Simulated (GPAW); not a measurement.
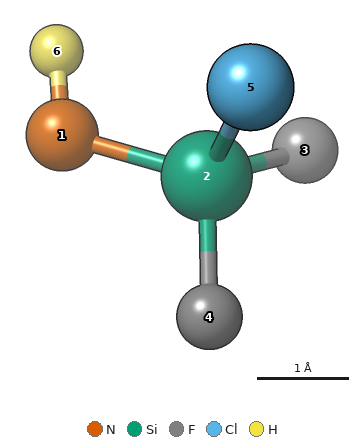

**Figure 1.** The input geometry (ball-and-stick view, seen at a tilt; atoms are numbered from 1 in the order of the input). Bond lengths as drawn: Cl–Si 2.02 Å, F–Si 1.57 to 1.58 Å, H–N 1.02 Å and N–Si 1.72 Å.

**Run report: SiNHClF$_{2}$, property calculation**

The run: property calculation of SiNHClF$_{2}$, multiplicity 3, SMILES [NH][Si](F)(F)Cl. Method and program: LDA (PW92)/real-space grid, UKS, scalar-relativistic datasets (GPAW 26.7.0).

Some settings of this run were made unusual or wrong on purpose. The geometry comes from this level: PBE0-D4/def2-TZVP.

Input (sp.py):
```python
import numpy as np
from ase.io import read
from ase.units import Debye
from gpaw import GPAW

system = read("run.xyz")
system.center(vacuum=4.5)
system.set_initial_magnetic_moments([0.4, 0.4, 0.4, 0.4, 0.4, 0.0])

dft = GPAW(mode="fd",
           xc="LDA",
           h=0.2,
           symmetry="off",
           maxiter=88,
           occupations={"name": "fermi-dirac", "width": 0.02, "fixmagmom": True},
           txt="-")
system.calc = dft

energy = system.get_potential_energy()
print(f"Energy = {energy:.5f} eV")
forces = system.get_forces()
print("Forces (eV/Ang)")
for symbol, f in zip(system.symbols, forces):
    print(f'{symbol:2} {f[0]:9.4f} {f[1]:9.4f} {f[2]:9.4f}')
dipole = system.get_dipole_moment() / Debye
print(f"Dipole                  {np.linalg.norm(dipole):.3f} D")
```

File run.xyz:
```
6

N      0.109700     0.566300     1.248600
Si     0.180200    -0.228500    -0.277000
F     -0.800000    -1.460700    -0.382700
F      1.631800    -0.788700    -0.495900
Cl    -0.242400     1.107700    -1.728900
H     -0.837300     0.739800     1.589700
```

Machine: 1 thread of AMD EPYC (Zen 3), 189 GiB of memory available, shared host.

Launched with:
```bash
python sp.py > sp.log
```

Log:
```
__  _  _
 | _ |_)|_||  |
 |__||  | ||/\| - 26.7.0

units:  Angstrom and eV
cores:  1
OpenMP: False

Versions:
  Python: 3.12.14
  ASE:    3.29.0
  Numpy:  2.5.5
  Scipy:  1.18.1
  Libxc:  7.0.0

Input parameters:
  mode=FD(),
  h=0.2,
  maxiter=88,
  occupations=Occupations(name='fermi-dirac', width=0.02, fixmagmom=True),
  symmetry=Symmetry(point_group=False, time_reversal=False),
  xc=XC(name='LDA')

Diagonalizing LCAO Hamiltonian
Converting LCAO to fd mode
        .---------------------------.
       /|                           |
      / |                           |
     /  |                           |
    /   |                           |
   /    |                           |
  /     |                           |
 *      |                           |
 |      |       H                   |
 |      |         N                 |
 |      |                           |
 |      |         Si                |
 |      |      F  Cl F              |
 |      |                           |
 |      |                           |
 |      .---------------------------.
 |     /                           /
 |    /                           /
 |   /                           /
 |  /                           /
 | /                           /
 |/                           /
 *---------------------------*

Atoms  # Å, Bohr magnetons
|   | symbol |        x |        y |        z |    initial magnetic moments |
|---|--------|----------|----------|----------|-----------------------------|
| 0 |      N | 5.447000 | 6.527000 | 7.477500 | ( 0.0000,  0.0000,  0.4000) |
| 1 |     Si | 5.517500 | 5.732200 | 5.951900 | ( 0.0000,  0.0000,  0.4000) |
| 2 |      F | 4.537300 | 4.500000 | 5.846200 | ( 0.0000,  0.0000,  0.4000) |
| 3 |      F | 6.969100 | 5.172000 | 5.733000 | ( 0.0000,  0.0000,  0.4000) |
| 4 |     Cl | 5.094900 | 7.068400 | 4.500000 | ( 0.0000,  0.0000,  0.4000) |
| 5 |      H | 4.500000 | 6.700500 | 7.818600 | ( 0.0000,  0.0000,  0.0000) |

Unit cell  # Å
| periodic |         x |         y |         z |   lengths |    angles |
|----------|-----------|-----------|-----------|-----------|-----------|
|       no | 11.469100 |  0.000000 |  0.000000 | 11.469100 | 90.000000 |
|       no |  0.000000 | 11.568400 |  0.000000 | 11.568400 | 90.000000 |
|       no |  0.000000 |  0.000000 | 12.318600 | 12.318600 | 90.000000 |

Number of symmetries: 1
Symmetry operations  # r_c * U_cc + t_c -> r_c
|   | kind |            matrix            |
|---|------|------------------------------|
| 0 |  E   |  1, 0, 0,  0, 1, 0,  0, 0, 1 |

BZ-sampling:
  Number of BZ points: 1
  Number of IBZ points: 1

  Monkhorst-Pack size: [1, 1, 1]
  Monkhorst-Pack shift: [0, 0, 0]

K-points  # in reciprocal-cell coordinates
|   |                                coordinates |     weight |
|---|--------------------------------------------|------------|
| 0 | (  0.00000000,   0.00000000,   0.00000000) | 1.00000000 |

Uniform wave function grid shape: (np.int64(55), np.int64(55), np.int64(59))
Spin-components: 2 (collinear spins)
Bands:           21
Projectors:      28
Spin-degeneracy: 1
Datatype:        float64

  Storage: CPU
  Wave functions: 59_967_600 bytes (59_967_600 per core)

Parallelization:
  kpt:    1
  domain: 1
  band:   1

Density:
  Valence electrons: 31.0
  Components: 2
  Grid points: [56 56 60]
  Charge: 0.0  # |e|

Potential:
  Grid points: [56 56 60]

species:
  N:
    name:    Nitrogen
    Z:       7.0
    valence: 5
    core:    2
    charge:  0.0  # [|e|]
    file:    N.LDA.gz
    compensation charges:
      type: gauss
      rc: 0.18  # [Å]
      lmax: 2
    cutoffs:
      filter: 1.11  # [Å]
      core: 0.96  # [Å]
    projectors
    | kind |    occ | energy [eV] | rcut [Å] |
    |------|--------|-------------|----------|
    |   2s |  2.000 |     -18.420 |    0.603 |
    |   2p |  3.000 |      -7.237 |    0.529 |
    |    s |        |       8.791 |    0.603 |
    |    p |        |      19.974 |    0.529 |
    |    d |        |       0.000 |    0.577 |

    Using partial waves for N as LCAO basis

  Si:
    name:    Silicon
    Z:       14.0
    valence: 4
    core:    10
    charge:  0.0  # [|e|]
    file:    Si.LDA.gz
    compensation charges:
      type: gauss
      rc: 0.33  # [Å]
      lmax: 2
    cutoffs:
      filter: 1.86  # [Å]
      core: 2.06  # [Å]
    projectors
    | kind |    occ | energy [eV] | rcut [Å] |
    |------|--------|-------------|----------|
    |   3s |  2.000 |     -10.878 |    1.058 |
    |   3p |  2.000 |      -4.162 |    1.058 |
    |    s |        |      16.334 |    1.058 |
    |    p |        |      23.049 |    1.058 |
    |    d |        |       0.000 |    1.058 |

    Using partial waves for Si as LCAO basis

  F:
    name:    Fluorine
    Z:       9.0
    valence: 7
    core:    2
    charge:  0.0  # [|e|]
    file:    F.LDA.gz
    compensation charges:
      type: gauss
      rc: 0.20  # [Å]
      lmax: 2
    cutoffs:
      filter: 1.14  # [Å]
      core: 0.74  # [Å]
    projectors
    | kind |    occ | energy [eV] | rcut [Å] |
    |------|--------|-------------|----------|
    |   2s |  2.000 |     -29.647 |    0.635 |
    |   2p |  5.000 |     -11.293 |    0.635 |
    |    s |        |      -2.435 |    0.635 |
    |    p |        |      15.918 |    0.635 |
    |    d |        |       0.000 |    0.635 |

    Using partial waves for F as LCAO basis

  Cl:
    name:    Chlorine
    Z:       17.0
    valence: 7
    core:    10
    charge:  0.0  # [|e|]
    file:    Cl.LDA.gz
    compensation charges:
      type: gauss
      rc: 0.25  # [Å]
      lmax: 2
    cutoffs:
      filter: 1.40  # [Å]
      core: 1.49  # [Å]
    projectors
    | kind |    occ | energy [eV] | rcut [Å] |
    |------|--------|-------------|----------|
    |   3s |  2.000 |     -20.688 |    0.794 |
    |   3p |  5.000 |      -8.701 |    0.794 |
    |    s |        |       6.523 |    0.794 |
    |    p |        |      18.511 |    0.794 |
    |    d |        |       0.000 |    0.794 |

    Using partial waves for Cl as LCAO basis

  H:
    name:    Hydrogen
    Z:       1.0
    valence: 1
    core:    0
    charge:  0.0  # [|e|]
    file:    H.LDA.gz
    compensation charges:
      type: gauss
      rc: 0.15  # [Å]
      lmax: 2
    cutoffs:
      filter: 0.85  # [Å]
      core: 0.53  # [Å]
    projectors
    | kind |    occ | energy [eV] | rcut [Å] |
    |------|--------|-------------|----------|
    |   1s |  1.000 |      -6.353 |    0.476 |
    |    s |        |      20.858 |    0.476 |
    |    p |        |       0.000 |    0.476 |

    Using partial waves for H as LCAO basis

Reference energy: -27258.763803  # eV

eigensolver:
  PPCG
  Converge bands: occupied
  niter=2

density mixing:
  MSR1-Mixer
  Pratt-step length: 0.05
  Maximum mixing coefficient: 0.75
  Old densities: 10
  SVD Regularization: 0.005
  Good broyden scale: 1.0
  Trust region scale: 1.0
  Backstep threshold: 4.0
  History deletion threshold: 6.0
  Fourier metric: weight=20.0, sigma=0.015

occupation numbers:
  Fixed magnetic moment: 2.000
  Fermi-Dirac:
    width: 0.0200  # eV

FastPoissonSolver using
    Stencil: 6*3+1=19 point O(h^6) finite-difference Laplacian
    FFT axes: []
    FST axes: [np.int64(0), np.int64(1), np.int64(2)]

xc functional:
  name: None
interpolation: tri-quintic # 5. degree polynomial

Initialization done in: 6.828 s

convergence criteria:
- Maximum [total energy] change in last 3 cyles: 0.0005 eV / valence electron
- Maximum integral of absolute [dens]ity change: 0.0001 electrons / valence electron
- Maximum integral of absolute [eigenst]ate change: 4e-08 eV^2 / valence electron
maximum number of iterations: 88

SCF iterations
|iter     |     time |      energy | eigst |  dens |  magmom |
|---------|----------|-------------|-------|-------|---------|
|iter:   1| 00:00:13 |  -31.998300 | +1.01 |       |  +1.9956|
|iter:   2| 00:00:21 |  -30.706081 | -0.05 | -0.66 |  +1.9958|
|iter:   3| 00:00:29 |  -29.781825 | -0.17 | -0.78 |  +1.9966|
|iter:   4| 00:00:37 |  -29.663336 | -0.31 | -0.93 |  +1.9980|
|iter:   5| 00:00:46 |  -29.719163 | -1.03 | -1.17 |  +1.9988|
|iter:   6| 00:00:54 |  -29.779530 | -1.47 | -1.36 |  +1.9998|
|iter:   7| 00:01:03 |  -29.784401 | -1.85 | -1.76 |  +2.0000|
|iter:   8| 00:01:09 |  -29.784037c| -2.40 | -2.12 |  +2.0000|
|iter:   9| 00:01:17 |  -29.784226c| -3.13 | -2.62 |  +2.0000|
|iter:  10| 00:01:24 |  -29.784256c| -3.81 | -2.93 |  +2.0000|
|iter:  11| 00:01:31 |  -29.784270c| -4.28 | -3.13 |  +2.0000|
|iter:  12| 00:01:40 |  -29.784275c| -4.64 | -3.47 |  +2.0000|
|iter:  13| 00:01:47 |  -29.784277c| -5.20 | -3.96 |  +2.0000|
|iter:  14| 00:01:55 |  -29.784278c| -5.60 | -4.35c|  +2.0000|
|iter:  15| 00:02:03 |  -29.784278c| -5.90 | -4.54c|  +2.0000|
|iter:  16| 00:02:10 |  -29.784278c| -6.21 | -5.05c|  +2.0000|
|iter:  17| 00:02:17 |  -29.784278c| -6.46 | -5.08c|  +2.0000|
|iter:  18| 00:02:25 |  -29.784278c| -6.83 | -5.19c|  +2.0000|
|iter:  19| 00:02:32 |  -29.784278c| -7.08 | -5.21c|  +2.0000|
|iter:  20| 00:02:39 |  -29.784278c| -7.31 | -5.79c|  +2.0000|
|iter:  21| 00:02:46 |  -29.784278c| -7.71c| -5.96c|  +2.0000|

Converged in 21 steps
SCF loop duration: 158.845 s (7.564 s/step)
Energy contributions relative to reference atoms: (reference = -27258.763803)

Energy contributions:
  Kinetic:          41.317503
  Coulomb:         -41.452078
  Zero:              1.677731
  External:          0.000000
  Xc:              -31.313571
  Entropy:          -0.027726
  Spinorbit:         0.000000
  ----------------------------
  Free energy:     -29.798141
  Extrapolated:    -29.784278

dipole moment: (-0.018893, 0.197616, -0.021959)  # |e|*Ang

Total magnetic moment: (0.000000, 0.000000, 2.000000)

Local magnetic moments
|        x |        y |        z |
|----------|----------|----------|
| 0.000000 | 0.000000 | 0.481835 |  # N    0
| 0.000000 | 0.000000 | 0.038998 |  # Si   1
| 0.000000 | 0.000000 | 0.036072 |  # F    2
| 0.000000 | 0.000000 | 0.011888 |  # F    3
| 0.000000 | 0.000000 | 0.099927 |  # Cl   4
| 0.000000 | 0.000000 | 0.001543 |  # H    5

Fermi levels: -1.892, -8.739
Eigenvalues  # (at kpt = [0.000, 0.000, 0.000])
| band index |      eig [eV] | occ [0-1] |      eig [eV] | occ [0-1] |
|------------|---------------|-----------|---------------|-----------|
|          0 |       -31.024 |     1.000 |       -30.959 |     1.000 |
|        ... |               |           |               |           |
|          8 |       -11.989 |     1.000 |       -11.754 |     1.000 |
|          9 |       -11.561 |     1.000 |       -11.461 |     1.000 |
|         10 |       -11.323 |     1.000 |       -11.145 |     1.000 |
|         11 |       -11.061 |     1.000 |       -10.891 |     1.000 |
|         12 |       -10.347 |     1.000 |        -9.668 |     1.000 |
|         13 |       -10.195 |     1.000 |        -9.402 |     1.000 |
|         14 |        -9.485 |     1.000 |        -8.739 |     0.500 |
|         15 |        -9.325 |     1.000 |        -7.640 |     0.000 |
|         16 |        -1.892 |     0.500 |        -1.494 |     0.000 |
|         17 |        -0.783 |     0.000 |        -0.454 |     0.000 |
|         18 |        -0.552 |     0.000 |        -0.282 |     0.000 |
|         19 |        -0.125 |     0.000 |         0.171 |     0.000 |
|         20 |         0.074 |     0.000 |         0.301 |     0.000 |

Gap: 0.398 eV
Transition (v -> c):
  (s=0, k=0, n=16, [0.00, 0.00, 0.00]) -> (s=1, k=0, n=16, [0.00, 0.00, 0.00])
No difference between direct/indirect transitions
vacuum-level: 0.000  # V
Energy = -29.78428 eV

Forces  # eV/Ang
|        x |        y |        z |
|----------|----------|----------|
|  0.71244 |  0.12222 | -0.31094 |  # N    0
|  0.43308 | -0.53326 | -0.76453 |  # Si   1
| -0.03672 | -0.66846 |  0.26309 |  # F    2
|  0.76344 |  0.03951 | -0.43298 |  # F    3
| -0.13897 |  0.54774 | -0.19632 |  # Cl   4
| -1.10172 |  0.53932 |  0.94589 |  # H    5

Force computation time: 0.327  # s
Forces (eV/Ang)
N     0.7124    0.1222   -0.3109
Si    0.4331   -0.5333   -0.7645
F    -0.0367   -0.6685    0.2631
F     0.7634    0.0395   -0.4330
Cl   -0.1390    0.5477   -0.1963
H    -1.1017    0.5393    0.9459
Dipole                  0.959 D
```

Outcome:

- outcome: converged
- energy relative to the program's reference atoms: −29.7843 eV
- largest force: 1.549 eV/Å
- dipole moment: 0.96 D
- wall time: 2.8 min
- peak memory: 0.72 GiB

Some settings of this run were drawn to be unusual or wrong (mult set to 3). It converged; results that depend on the unusual settings are not reference values. Further notes kept with the run: fractional occupations.
